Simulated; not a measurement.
# ZnSn2N3: what a guessed cell relaxes into, part 3 of 3

The task: take a trial cell of ZnSn2N3 to zero force and stress.

DFT PBE, scalar-relativistic, plane waves, PAW. The steps go on from the part before.

### Step 4. Full relaxation

The end of the coarse run is made exact in the group found at a tolerance of 0.06 Å and reduced to its primitive cell.

input.yaml reads:

```yaml
crystal:
  lattice:
    - [4.0719009482, 0.0, 0.0]
    - [-2.0359504741, 3.5263696628, 0.0]
    - [0.0, 0.0, 8.7040689557]
  atoms:
    - { symbol: Zn, position: [0.0, 0.0, 0.0] }
    - { symbol: Sn, position: [0.0, 0.0, 0.6693089611] }
    - { symbol: Sn, position: [0.0, 0.0, 0.3306910389] }
    - { symbol: "N", position: [0.5, 0.0, 0.0] }
    - { symbol: "N", position: [0.0, 0.5, 0.0] }
    - { symbol: "N", position: [0.5, 0.5, 0.0] }
basis:
  ecutwfc: 420
kpoints:
  mp_grid: { grid: [12, 12, 6] }
hamiltonian:
  xc: pbe
scf:
  occupations: { method: gaussian, width: 0.1 }
output:
  forces: true
  stress: true
  eigenvalues: true
  write_density: true
  write_potential: true
  elf: true
  volumetric_format: npy
relax:
  adjacent_minimum: "off"
  f_tol: 0.01
  max_steps: 80
  cell: { stress_tol: 0.05 }
```

The run is started by

```console
> dft run input.yaml --threads 1 --pin off --max-ram 2560MiB --backend cpu --events-out ev --progress --plain --runs-dir out
```

Log:

```text
Warning: RAYON_NUM_THREADS=1 ignored (pool sized by the plan → 1); use --threads N
Engine: dft, x86_64-unknown-linux-gnu
Pseudopotentials: kind: paw
Pseudopotential: Zn, paw, valence charge 12, recommended cutoff 420 eV (normal), Zn.paw
Pseudopotential: Sn, paw, valence charge 14, recommended cutoff 420 eV (normal), Sn.paw
Pseudopotential: N, paw, valence charge 5, recommended cutoff 420 eV (normal), N.paw
Functional definition: PBE
  parameter kappa = 0.804
  parameter beta = 0.06672455060314922
  exchange = pbe_x(kappa = kappa, mu = beta*pi^2/3)
  correlation = pbe_c(beta = beta)
Crystal: 6 atoms, lattice volume = 124.982 Å³
Basis set: ecut = 420 eV, 2405 PW (Γ), exchange–correlation on 60×60×120 points (8 copies of the dense FFT grid, shifted against one another)
Bands: 34, of which v1, the nominal top of the filled ones, is band 28 counted from 1 (27 counted from 0)
Symmetry: 24 space group operations
Space group: P6/mmm (ITA 191), of the structure as read, at distance tolerance 5.0e-5 Å
k-points: 76 of 864
Non-local potential: Zn, projectors of the file, l = 0: 2, l = 1: 2, l = 2: 3, l = 3: 1
Non-local potential: Sn, projectors of the file, l = 0: 2, l = 1: 2, l = 2: 2, l = 3: 2
Non-local potential: N, projectors of the file, l = 0: 2, l = 1: 2, l = 2: 1
PAW form: soft (Blöchl's): semilocal exchange-correlation on the pseudo side does not see the compensation charge
PAW one-centre angular grid: Zn, 590 points (default); XC on 64 Gauss nodes
PAW one-centre angular grid: Sn, 590 points (default); XC on 64 Gauss nodes
PAW one-centre angular grid: N, 110 points (default); XC on 64 Gauss nodes
Initial density: superposition of atomic densities (neutral atoms: chi_scale 0, normalization atom), corrected by the library's trained network
Initial wavefunctions: pseudopotential atomic-orbital guess
Functional: x = pbe(κ = 0.804, μ = 0.2195149727645171), c = pbe(β = 0.06672455060314922)
SCF iter   1: F=—  HF=-16507.259760 eV  |F-HF|=—  |Δ(HF+E_count)|=         —  Δρ=1.75e-2  dr2=9.47e-1  ethr=1.77e-3  ⟨swp⟩=6.4  Hψ=11109  notcnv=0
preconditioner: auto → Kerker (q_TF=auto, 2.379 Å⁻¹)  [metal: Δε(μ)=0.003 eV  Ē_g=13.755 eV  σ=0.100 eV  W_gap=0.02  n_scr=36 (ndim 8)  ℏωp=24.6 eV  f_vac=0.006  D(μ)=5.84/eV (n_scr^D=50)]
SCF iter   2: F=—  HF=-16507.214366 eV  |F-HF|=—  |Δ(HF+E_count)|=   4.54e-2  Δρ=4.61e-3  dr2=1.65e-1  ethr=1.72e-3  ⟨swp⟩=1.1  Hψ=3203  notcnv=0
SCF iter   3: F=—  HF=-16507.206749 eV  |F-HF|=—  |Δ(HF+E_count)|=   7.62e-3  Δρ=2.27e-3  dr2=1.89e-2  ethr=3.01e-4  ⟨swp⟩=1.0  Hψ=2493  notcnv=0  defer=7
SCF iter   4: F=—  HF=-16507.205511 eV  |F-HF|=—  |Δ(HF+E_count)|=   1.24e-3  Δρ=1.25e-3  dr2=4.86e-3  ethr=3.45e-5  ⟨swp⟩=2.0  Hψ=2952  notcnv=0  defer=7
SCF iter   5: F=—  HF=-16507.204910 eV  |F-HF|=—  |Δ(HF+E_count)|=   6.01e-4  Δρ=3.54e-4  dr2=4.49e-4  ethr=8.84e-6  ⟨swp⟩=2.0  Hψ=3244  notcnv=0  defer=11
SCF iter   6: F=—  HF=-16507.204885 eV  |F-HF|=—  |Δ(HF+E_count)|=   2.50e-5  Δρ=1.34e-4  dr2=6.40e-5  ethr=8.17e-7  ⟨swp⟩=2.0  Hψ=2876  notcnv=0  defer=11
SCF iter   7: F=—  HF=-16507.204897 eV  |F-HF|=—  |Δ(HF+E_count)|=   1.20e-5  Δρ=7.36e-5  dr2=1.81e-5  ethr=1.16e-7  ⟨swp⟩=3.0  Hψ=5045  notcnv=0  defer=17
SCF iter   8: F=—  HF=-16507.204894 eV  |F-HF|=—  |Δ(HF+E_count)|=   3.28e-6  Δρ=2.11e-5  dr2=4.65e-7  ethr=3.29e-8  ⟨swp⟩=2.0  Hψ=3306  notcnv=0  defer=17
SCF iter   9: F=-16507.204894 eV  HF=-16507.204894 eV  |F-HF|=3.28e-8  |Δ(HF+E_count)|=   2.14e-7  Δρ=7.39e-6  dr2=8.70e-8  ethr=1.82e-10  ⟨swp⟩=12.6  Hψ=18991  notcnv=0
SCF 1 converged in 9 iterations: F = -16507.204894 eV  dr2 = 8.70e-8
relax step   1: F+E_penalty+E_count = -16507.20489370 eV  Δ(F+E_penalty+E_count) = +0.000e0 eV  max|allowed force component| = 1.149e-1 eV/Å  Δτ_max = 0.0000 Å  P = -0.577 GPa  Ω = 124.982 Å³  (9 SCF iters, dr2 threshold 1.00e-7 eV, accepted)
Crystal: 6 atoms, lattice volume = 124.233 Å³
Initial density: handed on by an earlier stage of this run
Initial wavefunctions: those handed on with the density
iter 1 solved again at ethr=7.18e-5 eV; its pass at ethr=3.10e-3 eV (dr2=3.95e-2 eV) is discarded
SCF iter   1: F=—  HF=-16507.211413 eV  |F-HF|=—  |Δ(HF+E_count)|=         —  Δρ=2.62e-3  dr2=3.96e-2  ethr=7.18e-5  ⟨swp⟩=1.0  Hψ=11132  notcnv=0
preconditioner: auto → Kerker (q_TF=auto, 2.382 Å⁻¹)  [metal: Δε(μ)=0.008 eV  Ē_g=13.762 eV  σ=0.100 eV  W_gap=0.05  n_scr=36 (ndim 8)  ℏωp=24.7 eV  f_vac=0.000  D(μ)=7.10/eV (n_scr^D=68)]
SCF iter   2: F=—  HF=-16507.209920 eV  |F-HF|=—  |Δ(HF+E_count)|=   1.49e-3  Δρ=9.34e-4  dr2=9.42e-3  ethr=7.18e-5  ⟨swp⟩=1.0  Hψ=2584  notcnv=0
SCF iter   3: F=—  HF=-16507.209367 eV  |F-HF|=—  |Δ(HF+E_count)|=   5.52e-4  Δρ=4.23e-4  dr2=8.98e-4  ethr=1.71e-5  ⟨swp⟩=1.0  Hψ=2584  notcnv=0
SCF iter   4: F=—  HF=-16507.209275 eV  |F-HF|=—  |Δ(HF+E_count)|=   9.29e-5  Δρ=1.58e-4  dr2=2.55e-5  ethr=1.63e-6  ⟨swp⟩=1.9  Hψ=2882  notcnv=0
SCF iter   5: F=—  HF=-16507.209289 eV  |F-HF|=—  |Δ(HF+E_count)|=   1.45e-5  Δρ=6.49e-5  dr2=8.52e-6  ethr=4.64e-8  ⟨swp⟩=2.0  Hψ=3570  notcnv=0
SCF iter   6: F=—  HF=-16507.209288 eV  |F-HF|=—  |Δ(HF+E_count)|=   8.24e-7  Δρ=2.55e-5  dr2=2.33e-6  ethr=1.55e-8  ⟨swp⟩=2.0  Hψ=3137  notcnv=0
SCF iter   7: F=-16507.209288 eV  HF=-16507.209288 eV  |F-HF|=1.89e-7  |Δ(HF+E_count)|=   1.09e-7  Δρ=1.13e-5  dr2=4.93e-7  ethr=1.09e-9  ⟨swp⟩=7.6  Hψ=18185  notcnv=0
SCF 2 converged in 7 iterations: F = -16507.209288 eV  dr2 = 4.93e-7
relax step   2: F+E_penalty+E_count = -16507.20928794 eV  Δ(F+E_penalty+E_count) = -4.394e-3 eV  max|allowed force component| = 1.553e-2 eV/Å  Δτ_max = 0.0163 Å  P = -0.152 GPa  Ω = 124.233 Å³  energy of the carried Pulay correction = +1.169e-3 eV  (7 SCF iters, dr2 threshold 6.00e-7 eV, accepted)
Crystal: 6 atoms, lattice volume = 124.188 Å³
iter 1 solved again at ethr=1.12e-5 eV; its pass at ethr=3.10e-3 eV (dr2=6.15e-3 eV) is discarded
SCF iter   1: F=—  HF=-16507.211217 eV  |F-HF|=—  |Δ(HF+E_count)|=         —  Δρ=9.90e-4  dr2=6.15e-3  ethr=1.12e-5  ⟨swp⟩=2.9  Hψ=13157  notcnv=0
preconditioner: auto → Kerker (q_TF=auto, 2.382 Å⁻¹)  [metal: Δε(μ)=0.002 eV  Ē_g=13.751 eV  σ=0.100 eV  W_gap=0.01  n_scr=36 (ndim 8)  ℏωp=24.7 eV  f_vac=0.000  D(μ)=7.21/eV (n_scr^D=68)]
SCF iter   2: F=—  HF=-16507.210958 eV  |F-HF|=—  |Δ(HF+E_count)|=   2.59e-4  Δρ=3.40e-4  dr2=1.58e-3  ethr=1.12e-5  ⟨swp⟩=1.0  Hψ=2584  notcnv=0
SCF iter   3: F=—  HF=-16507.210843 eV  |F-HF|=—  |Δ(HF+E_count)|=   1.15e-4  Δρ=2.03e-4  dr2=2.13e-4  ethr=2.87e-6  ⟨swp⟩=1.0  Hψ=2584  notcnv=0
SCF iter   4: F=—  HF=-16507.210841 eV  |F-HF|=—  |Δ(HF+E_count)|=   1.67e-6  Δρ=1.69e-4  dr2=3.37e-5  ethr=3.87e-7  ⟨swp⟩=2.0  Hψ=3464  notcnv=0
SCF iter   5: F=—  HF=-16507.210830 eV  |F-HF|=—  |Δ(HF+E_count)|=   1.17e-5  Δρ=4.24e-5  dr2=2.66e-6  ethr=6.13e-8  ⟨swp⟩=2.0  Hψ=3481  notcnv=0
SCF iter   6: F=—  HF=-16507.210830 eV  |F-HF|=—  |Δ(HF+E_count)|=   3.09e-7  Δρ=2.01e-5  dr2=5.09e-7  ethr=7.10e-10  ⟨swp⟩=11.0  Hψ=21851  notcnv=0
SCF iter   7: F=-16507.210830 eV  HF=-16507.210830 eV  |F-HF|=4.35e-8  |Δ(HF+E_count)|=   1.26e-7  Δρ=4.84e-6  dr2=8.34e-8  ethr=7.10e-10  ⟨swp⟩=9.7  Hψ=17372  notcnv=0
SCF 3 converged in 7 iterations: F = -16507.210830 eV  dr2 = 8.34e-8
  Residual-converged pass: ⟨swp⟩=1.0  Hψ=2889  notcnv=0  max |occ|·‖R‖ = 7.1e-9 eV (tolerance 1.0e-8 eV)  dr2=8.34e-8  dr2_onsite=9.75e-9  max |Δocc| = 5.8e-11
relax step   3: F+E_penalty+E_count = -16507.21082982 eV  Δ(F+E_penalty+E_count) = -1.542e-3 eV  max|allowed force component| = 4.582e-4 eV/Å  Δτ_max = 0.0009 Å  P = -0.024 GPa  Ω = 124.188 Å³  energy of the carried Pulay correction = +1.240e-3 eV  (7 SCF iters, dr2 threshold 3.90e-7 eV, accepted)
[... 13 lines left out ...]
relax step   4: F+E_penalty+E_count = -16507.21137390 eV  Δ(F+E_penalty+E_count) = -5.441e-4 eV  max|allowed force component| = 4.910e-3 eV/Å  Δτ_max = 0.0104 Å  P = -0.011 GPa  Ω = 124.835 Å³  energy of the carried Pulay correction = +2.290e-4 eV  (8 SCF iters, dr2 threshold 1.86e-7 eV, accepted)
[... 12 lines left out ...]
relax step   5: F+E_penalty+E_count = -16507.21184802 eV  Δ(F+E_penalty+E_count) = -4.741e-4 eV  max|allowed force component| = 5.128e-3 eV/Å  Δτ_max = 0.0000 Å  P = -0.008 GPa  Ω = 124.835 Å³  stress off target by 9.60e-2 GPa  SCF on the basis re-selected at this cell (its energy is not comparable with the rows above)  (8 SCF iters)
[... 13 lines left out ...]
relax step   6: F+E_penalty+E_count = -16507.21161714 eV  Δ(F+E_penalty+E_count) = +2.309e-4 eV  max|allowed force component| = 8.933e-4 eV/Å  Δτ_max = 0.0024 Å  P = +0.012 GPa  Ω = 125.023 Å³  energy of the carried Pulay correction = -4.109e-4 eV  (8 SCF iters, dr2 threshold 2.30e-8 eV, accepted)
iter 1 solved again at ethr=1.40e-7 eV; its pass at ethr=3.10e-3 eV (dr2=7.68e-5 eV) is discarded
SCF iter   1: F=—  HF=-16507.211992 eV  |F-HF|=—  |Δ(HF+E_count)|=         —  Δρ=4.66e-5  dr2=1.77e-7  ethr=1.40e-7  ⟨swp⟩=3.1  Hψ=17381  notcnv=0
preconditioner: auto → Kerker (q_TF=auto, 2.379 Å⁻¹)  [metal: Δε(μ)=0.001 eV  Ē_g=13.770 eV  σ=0.100 eV  W_gap=0.01  n_scr=36 (ndim 8)  ℏωp=24.6 eV  f_vac=0.000  D(μ)=7.66/eV (n_scr^D=68)]
SCF iter   2: F=—  HF=-16507.212001 eV  |F-HF|=—  |Δ(HF+E_count)|=   8.33e-6  Δρ=2.38e-5  dr2=8.42e-8  ethr=3.21e-10  ⟨swp⟩=2.5  Hψ=4814  notcnv=0
SCF iter   3: F=—  HF=-16507.212011 eV  |F-HF|=—  |Δ(HF+E_count)|=   1.04e-5  Δρ=2.91e-6  dr2=5.89e-9  ethr=1.53e-10  ⟨swp⟩=2.2  Hψ=3727  notcnv=0
SCF iter   4: F=—  HF=-16507.212011 eV  |F-HF|=—  |Δ(HF+E_count)|=   3.23e-9  Δρ=8.94e-7  dr2=9.02e-10  ethr=1.07e-11  ⟨swp⟩=3.0  Hψ=4788  notcnv=0
SCF iter   5: F=—  HF=-16507.212011 eV  |F-HF|=—  |Δ(HF+E_count)|=  9.09e-11  Δρ=5.94e-7  dr2=4.79e-10  ethr=1.64e-12  ⟨swp⟩=3.0  Hψ=5148  notcnv=0
SCF iter   6: F=—  HF=-16507.212011 eV  |F-HF|=—  |Δ(HF+E_count)|=  1.67e-10  Δρ=3.16e-7  dr2=1.57e-10  ethr=1.00e-12  ⟨swp⟩=2.0  Hψ=3302  notcnv=0
SCF iter   7: F=-16507.212011 eV  HF=-16507.212011 eV  |F-HF|=7.28e-12  |Δ(HF+E_count)|=  1.35e-10  Δρ=5.73e-8  dr2=2.88e-11  ethr=1.00e-12  ⟨swp⟩=6.0  Hψ=11571  notcnv=0
SCF 7 converged in 7 iterations: F = -16507.212011 eV  dr2 = 2.88e-11
relax step   7: F+E_penalty+E_count = -16507.21201114 eV  Δ(F+E_penalty+E_count) = -3.940e-4 eV  max|allowed force component| = 8.391e-4 eV/Å  Δτ_max = 0.0000 Å  P = +0.016 GPa  Ω = 125.023 Å³  stress off target by 2.80e-2 GPa  SCF on the basis re-selected at this cell (its energy is not comparable with the rows above)  (7 SCF iters)
basis re-selected at this cell: Δ(F+E_penalty+E_count) = -3.940e-4 eV, ΔP = +0.004 GPa vs the last step (what re-selecting the basis moved, of the pressure what is left beyond the Pulay correction that the steps carried, after the strain that the cell walked since its last selection, with what the two solves' SCF thresholds leave and, on support functions, any second-order correction that the steps lacked; it is no measure of the basis error at this ecutwfc). This SCF's stress stands 2.80e-2 GPa from its target on what of the cell is left free (relax.cell.stress_tol is 5.00e-2 GPa) and its largest allowed force component is 8.39e-4 eV/Å (relax.f_tol is 1.00e-2 eV/Å): within both
SCF converged after 7 iterations
Free energy (F): -16507.212011 eV
Harris-Foulkes:  -16507.212011 eV  (|F-HF|=7.28e-12)
Internal energy: -16507.173699 eV  (E = F + TS)
E sigma→0 (E₀):  -16507.192855 eV
Entropy (-TS):   -0.038312 eV (-6.385 meV/atom)
Fermi energy:    6.212849 eV
--- Per-component energies (eV) ---
  E_band       = -314.498029
  E_kinetic    = 865.611593
  E_local      = -5707.092257  (includes V_loc(G=0)·N_el)
  E_nonlocal   = 690.046327
  E_hartree    = 2724.052274
  E_xc         = -1074.808441
  E_vxc        = -462.225198  (∫ρ·V_xc dr)
  E_paw        = -10471.372921  (= ΣΔE_a)
  E_vpaw       = -1148.943157  (= ΣTr[D̂ρ^β])
  E_aug_tail   = -0.000077  (compensation charges beyond the density's cutoff)
  E_ewald      = -3533.610195
  E_smearing   = -0.038312  (= −TS)
  E_closure    = -0.000000  (closes the sum)
  Σ components = -16507.212011   (vs F -16507.212011, Δ=0.00e0)
--- Forces (eV/Å), atoms counted from 1 ---
  atom   1  Zn    -0.00000000     0.00000000     0.00000000
  atom   2  Sn    -0.00000000     0.00000000    -0.00083906
  atom   3  Sn     0.00000000     0.00000000     0.00083906
  atom   4  N      0.00000000    -0.00000000     0.00000000
  atom   5  N      0.00000000     0.00000000     0.00000000
  atom   6  N      0.00000000    -0.00000000     0.00000000
  max |Σ_I F_I| component: 2.31e-18 eV/Å
--- Stress (GPa, compression-positive) ---
        0.010203      -0.000000      -0.000000
        0.000000       0.010203      -0.000000
       -0.000000      -0.000000       0.028014
  P = ⅓ Tr σ = 0.0161 GPa (0.161 kbar)
--- Band table (eV; the first three rows and the last of 76) ---
  k-point 0: bands = ["-15.5077", "-15.4451", "-15.4451", "-15.4352", "-15.4352", "-15.4063", "-15.4063", "-15.3219", "-15.3219", "-15.2655", "-11.7195", "-5.6413", "-5.6413", "-2.3429", "-1.0465", "-0.9285", "-0.8409", "-0.8409", "-0.7663", "0.1113", "0.1113", "0.2270", "0.2270", "2.1522", "4.5146", "6.3128", "6.3128", "8.7536", "9.0255", "9.0255", "9.5358", "9.6221", "10.4814", "10.4814"]
  k-point 1: bands = ["-15.5074", "-15.4450", "-15.4450", "-15.4352", "-15.4352", "-15.4063", "-15.4063", "-15.3219", "-15.3219", "-15.2658", "-11.7196", "-5.6413", "-5.6413", "-2.3554", "-1.0823", "-1.0467", "-0.8410", "-0.8410", "-0.5074", "0.1113", "0.1113", "0.2270", "0.2270", "1.9023", "4.8023", "6.3129", "6.3129", "8.7117", "8.7536", "9.0153", "9.0153", "10.4321", "10.4985", "10.4985"]
  k-point 2: bands = ["-15.5068", "-15.4450", "-15.4450", "-15.4352", "-15.4352", "-15.4063", "-15.4063", "-15.3219", "-15.3219", "-15.2665", "-11.7195", "-5.6413", "-5.6413", "-2.3799", "-1.1989", "-1.0466", "-0.8410", "-0.8410", "-0.1184", "0.1115", "0.1115", "0.2270", "0.2270", "1.4117", "5.3863", "6.3130", "6.3130", "7.9220", "8.7537", "8.9956", "8.9956", "10.5317", "10.5317", "10.9773"]
  k-point 75: bands = ["-15.4953", "-15.4334", "-15.4334", "-15.4241", "-15.4241", "-15.4136", "-15.4136", "-15.3269", "-15.3269", "-15.2520", "-9.3134", "-9.3134", "-6.6765", "-1.6303", "-1.6303", "-1.0441", "-1.0441", "-1.0402", "-0.8157", "0.7477", "2.3648", "3.5828", "3.5828", "3.7218", "3.7218", "4.4362", "5.3219", "5.3219", "6.5007", "6.5007", "7.0910", "7.5769", "7.5769", "9.0266"]
--- Relaxed structure (5 steps of the walk, 5 accepted, 2 SCFs on fresh bases) ---
  F+E_penalty+E_count = -16507.21201114 eV   max|allowed force component| = 8.391e-4 eV/Å   (the final SCF, on the basis selected at the relaxed cell)
  cell:  # Å, volume = 125.0227 Å³
    - [4.042357389968292, -2.5096233803773593e-33, -2.927893943773586e-33]
    - [-2.021178694984146, 3.5007841908883006, 5.054011085673402e-19]
    - [-6.258647031425032e-33, 1.2474716265969949e-18, 8.834638426414374]
  atoms:
    - { symbol: Zn, position: [3.0236287737936213e-35, 2.754458936550373e-35, 2.0760446981820252e-21] }
    - { symbol: Sn, position: [-7.866838261945717e-20, -1.5733676523891427e-19, 0.6658640600547349] }
    - { symbol: Sn, position: [7.866838261945706e-20, 1.573367652389142e-19, 0.3341359399452653] }
    - { symbol: N, position: [0.5, -4.314212792187359e-36, 2.0760446981820252e-21] }
    - { symbol: N, position: [-5.4661633758362853e-39, 0.5, 2.0760446981820177e-21] }
    - { symbol: N, position: [0.5, 0.5, 2.0760446981820237e-21] }
```

Wall time 3.3 min (1 thread of Intel Xeon at 2.70GHz, shared host); peak memory 0.6 GiB.

Relaxation path:

```csv
step,E - E(step 1) (eV/cell),largest force component (eV/Å),pressure (GPa),volume (Å³)
1,0.0000,0.1149,-0.58,124.98
2,-0.0044,0.0155,-0.15,124.23
3,-0.0059,0.0005,-0.02,124.19
4,-0.0065,0.0049,-0.01,124.83
5,-0.0070,0.0051,-0.01,124.83
6,-0.0067,0.0009,0.01,125.02
7,-0.0071,0.0008,0.02,125.02
```

Step 1 is the start. Steps 5, 7 each repeat the geometry before them on a plane-wave basis chosen anew, so the energy can jump there without any move.

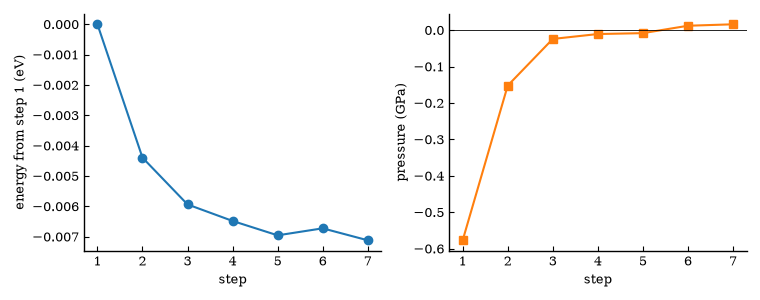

Energy and pressure along the relaxation.

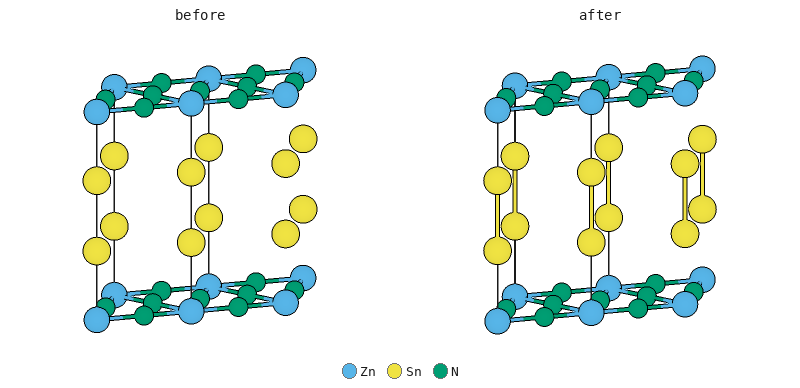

Before and after, at one scale.

|  | before | after | change |
| --- | --- | --- | --- |
| a (Å) | 4.072 | 4.042 | -0.7 % |
| b (Å) | 4.072 | 4.042 | -0.7 % |
| c (Å) | 8.704 | 8.835 | +1.5 % |
| volume (Å³/atom) | 20.83 | 20.84 | 0.0 % |
| shortest distance (Å) | 2.036 | 2.021 | -0.7 % |
| space group (0.01 Å) | P6/mmm | P6/mmm | same |

Forces and stress were held to the start's 24 operations: a distortion of lower symmetry was not tested.

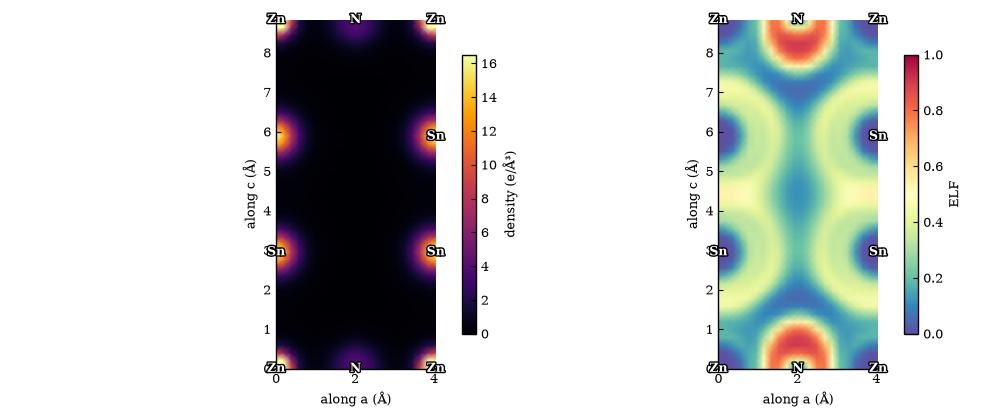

Density (left) and ELF (right) in a lattice plane of the grid's cell (edges 4.04 and 8.83 Å, at 0.000 of the third edge), which holds Zn and Sn and N. Only atoms in the plane are labelled; the density scale stops at 16.52 e/Å³. Both are smooth fields of the valence electrons: close to the nuclei they are not physical.

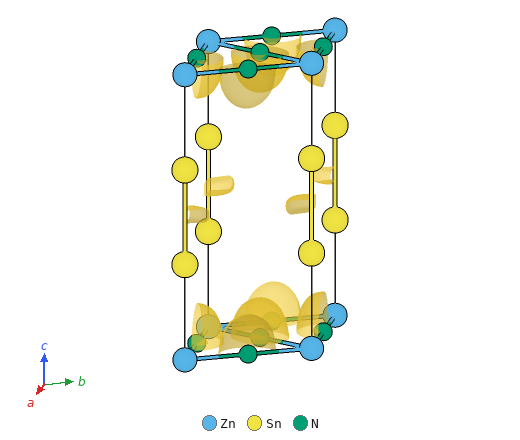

Surface of ELF = 0.48, drawn in one cell.

The highest ELF values outside the cores: 0.90 beside N, off the lines to its neighbours, 0.6 Å from N; 0.54 on the Sn–Sn line, 1.4 Å from Sn; 0.45 on the Sn–Zn line, 1.3 Å from Sn.

### Step 5. Summary of results

The summary covers parts 1 to 3. Changes of volume or cell count from the first structure of part 1.

| quantity | value |
| --- | --- |
| symmetry at the end (tolerance 0.05 Å) | space group P6/mmm (No. 191) |
| conventional cell | a = 4.042 Å, b = 4.042 Å, c = 8.835 Å, α = 90.00°, β = 90.00°, γ = 120.00° |
| volume | 20.84 Å³/atom |
| energy over the elements (uncorrected; H, N, O, F and Cl as molecules), grey Sn | +2.05 eV/atom |
| gap on the mesh | none (metal) |

What this shows: The space group P6/mmm (No. 191) is kept, and the volume per atom grows by 26.7 % from the first guess. With a positive formation energy it can't be a ground state. No finished test with a distortion of lower symmetry is shown, so the end may be a saddle point. The final runs have no spin polarisation, so no magnetic state was tried and one may lie lower. Where forces pass 15 eV/Å atoms stand far too close, the PAW spheres overlap strongly and those numbers are rough.
